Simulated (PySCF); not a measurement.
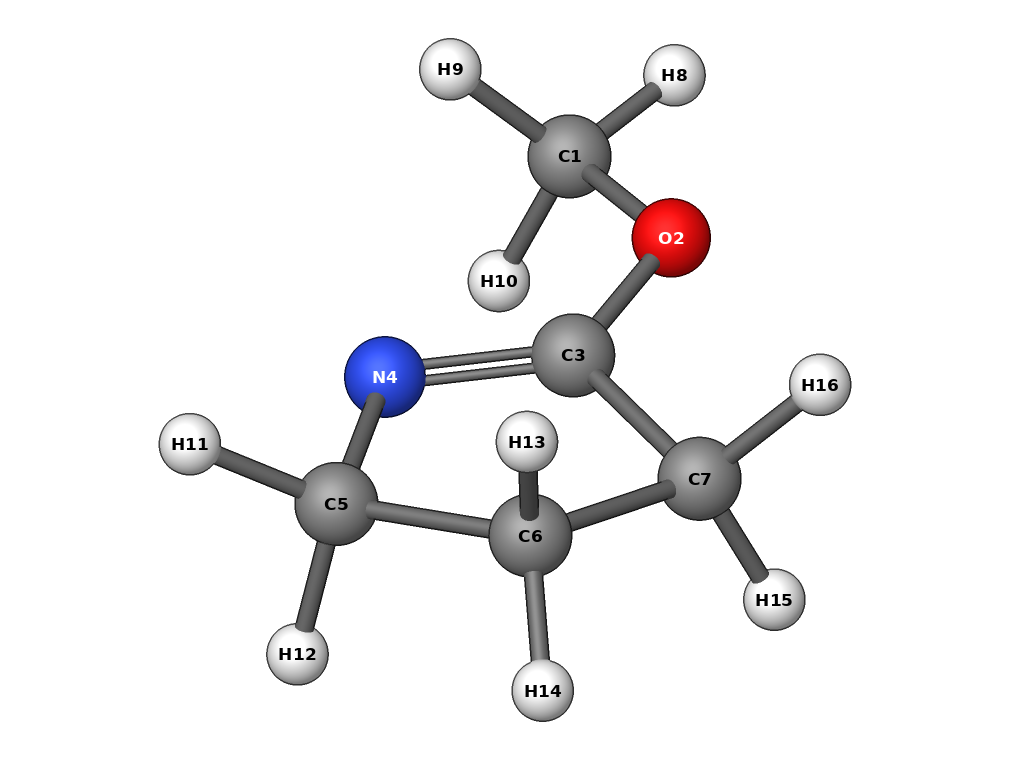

The questions are on isotropic NMR shieldings of the C atoms. Geometry: a distorted geometry made from a computed GFN2-xTB structure, not a minimum. Method: GIAO PBE0/pcSseg-1 NMR shielding, non-relativistic, gas phase (PySCF 2.14.0).

Q: Which C atom is the most shielded (lowest chemical shift)?

A: C6 (156.0 ppm).

Q: Which C atom is the least shielded (highest chemical shift)?

A: C3 (11.3 ppm).

Q: How wide is the range of C shifts?

A: 144.7 ppm.

Give the isotropic NMR shieldings of the C atoms atom by atom.

| atom | σ (ppm) |
| --- | --- |
| C1 | 133.6 |
| C3 | 11.3 |
| C5 | 121.5 |
| C6 | 156.0 |
| C7 | 147.6 |

The PBE0/pcSseg-1 NMR shielding run behind this (16 atoms in its input) needed 14 s on one thread of AMD EPYC 9R45, with a peak memory of 0.75 GiB. The host was shared with other jobs, which can slow a run.
